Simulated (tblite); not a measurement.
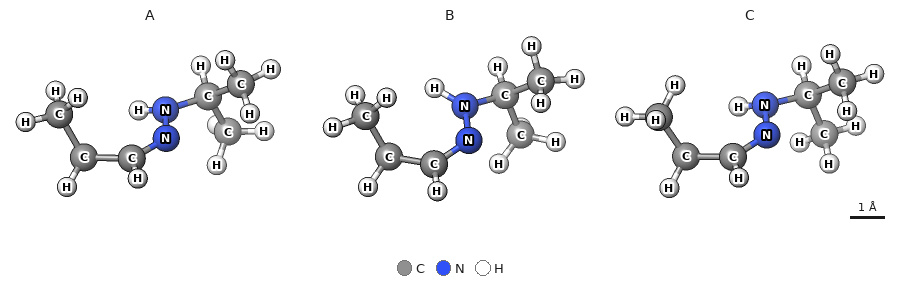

3 geometries from one relaxation of C$_{6}$H$_{14}$N$_{2}$, in shuffled order. The picture is a ball-and-stick view, seen at a tilt.

These are results of tblite 0.8.0, GFN2-xTB geometry optimisation, gas phase, not measurements. 

### Order the frames from highest to lowest energy.

B, A, C. They are steps 0, 70, 178, at +97.8 kJ/mol, +17.7 kJ/mol relative to the last. The largest move after the best rigid fit is that of an H atom, 1.22 Å. By element the largest moves are H 1.22 Å, C 0.23 Å, N 0.20 Å. Near-neighbour distances that change, for instance: N–N 1.392 → 1.339 Å, C–H 1.135 → 1.088 Å, C–C 1.486 → 1.531 Å, H–N 1.061 → 1.020 Å. Bond angles that change, for instance: C–N–H 120.8° → 114.3°, C–C–H 104.9° → 110.0°, H–C–H 113.3° → 108.2°. Among other motions, groups turn about C–C by about 60°, C–C by about 55°. After 178 geometry steps the energy has fallen by 97.8 kJ/mol.

Timing: the GFN2-xTB geometry optimisation behind this (22 atoms in its input) took 1.2 s of wall time on one thread of Arm Neoverse V1, with a peak memory of 0.18 GiB. The host was shared with other jobs, which can slow a run.
